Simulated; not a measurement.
```sh
dft run in.yaml --threads 2 --pin off --events-out ev --progress --plain --max-ram 4352MiB
```

```yaml
crystal:
  periodic: [false, false, false]
  atoms:
    - {symbol: B, position_ang: [-0.659536, -0.174240, -0.032977]}
    - {symbol: N, position_ang: [0.641411, 0.256396, 0.023183]}
    - {symbol: H, position_ang: [1.421194, -0.375116, 0.148368]}
    - {symbol: H, position_ang: [0.898421, 1.231099, -0.056941]}
basis:
  gaussian: {orbitals: def2-TZVPP}
hamiltonian: {xc: pbe0, dispersion: d4}
output: {orbitals: {seedname: orbitals}}
```

What structure does this define?

Formula BH₂N. This geometry has C2v symmetry. All atoms lie on one plane. Coordination: 1 N trigonal planar.

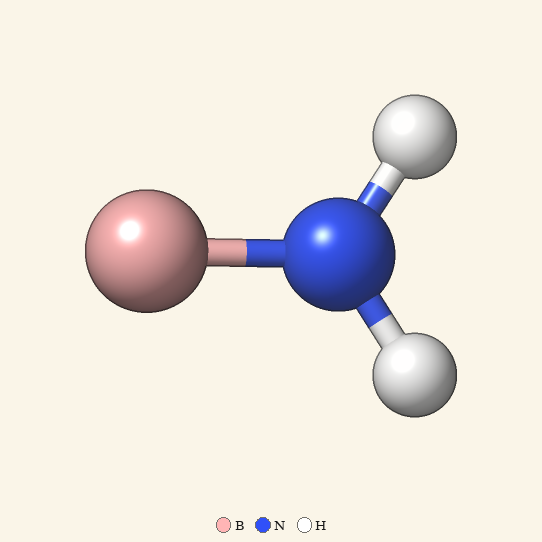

The PBE0-D4/def2-TZVPP run behind this (4 atoms in its input) needed 1.4 s (wall time) on 2 threads of Intel Xeon at 2.5 GHz. The host was shared with other jobs. The program was a development build.
